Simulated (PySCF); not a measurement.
## Electronic structure of C₇H₁₁FSi in real space

```csv
atom,x (Å),y (Å),z (Å)
C,3.5410,-0.0786,0.6342
C,2.4303,0.3225,0.0436
C,1.2892,-0.5586,-0.3175
F,1.6415,-1.8999,-0.2280
Si,-0.2204,-0.2670,0.8555
C,-1.7529,-1.2717,0.3273
C,-2.7503,-0.2219,-0.0671
C,-2.4197,1.0535,0.0313
C,-1.0529,1.4199,0.5325
H,3.7031,-1.1167,0.8689
H,4.3298,0.6071,0.8891
H,2.2620,1.3639,-0.1947
H,1.0105,-0.4005,-1.3668
H,0.2223,-0.4828,2.2370
H,-1.5760,-1.9562,-0.5041
H,-2.1592,-1.8784,1.1375
H,-3.7194,-0.5429,-0.4203
H,-3.0983,1.8506,-0.2360
H,-0.5418,2.0435,-0.2032
H,-1.1440,2.0248,1.4351
```

Geometry: GFN2-xTB.

Theory: PySCF, PBE0/pcSseg-1, SCF density, gas phase, non-relativistic.

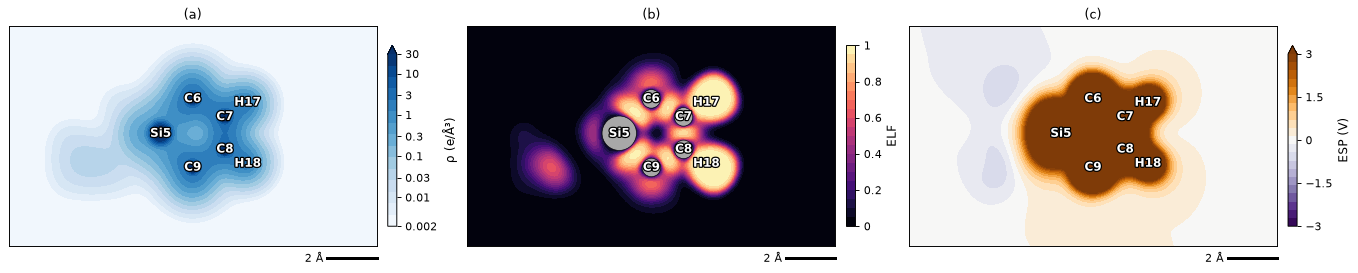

Figure 1. (a) electron density; (b) ELF; (c) electrostatic potential on the plane of atoms C9, C8 and H18. Grey discs cover the atomic cores in the ELF map.

Read the bonding off the picture.

Atoms in the plane: Si, C and H. C–C (1.32 Å): the density is about 2.4 e/Å³ at the midpoint; the ELF peaks at about 0.95 between the atoms: a multiple bond. C–Si (1.91 Å): the density is about 0.91 e/Å³ at the midpoint; the ELF peaks at about 0.95 between the atoms; localised, covalent bonding. C–H (1.08 Å): ρ is about 2 e/Å³ halfway; the ELF climbs to about 1 towards the hydrogen, as it does in any bond to H (a covalent bond by its length). C–C (1.50 Å): the density is about 1.7 e/Å³ at the midpoint; the ELF peaks at about 0.95 between the atoms (a shared electron pair). In this plane, outside the dense part of the molecule, the potential is most negative (−0.6 V) near C1, which lies off the plane.

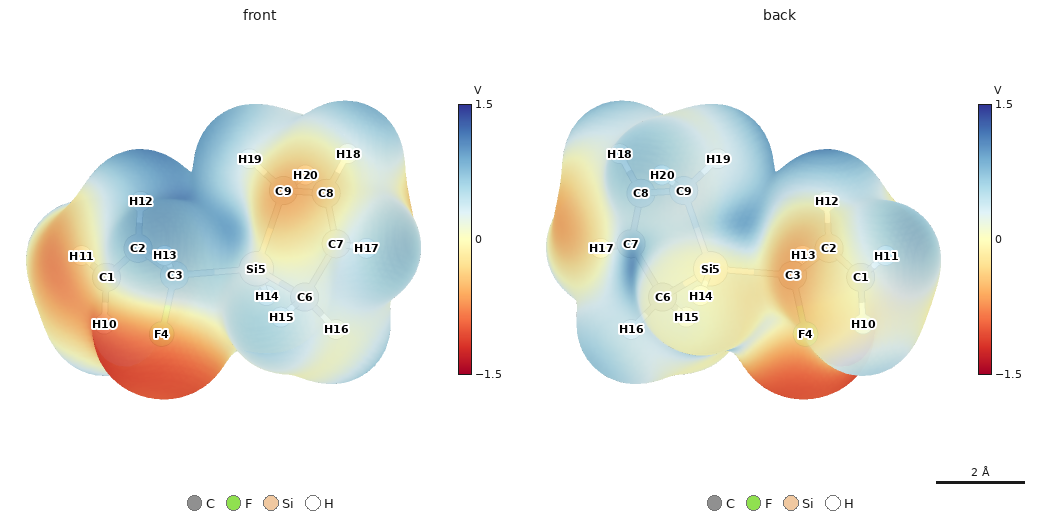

Figure 2. The molecular electrostatic potential painted on the density surface at 0.002 e/bohr³, seen from the front and from behind; red is negative and blue positive.

Describe the electrostatic potential map.

The most negative region (about −1.1 V) lies over F4, the most positive (about +1.0 V) over C2, C3, Si5 and H12.

What dipole moment does the calculation give?

Its dipole moment is 1.71 D.

Cost: the PBE0/pcSseg-1 NMR shielding run behind this (20 atoms in its input) took 84 s (wall time) on one thread of Arm Neoverse N1, with a peak memory of 1 GiB. The host was shared, so the time is rough.
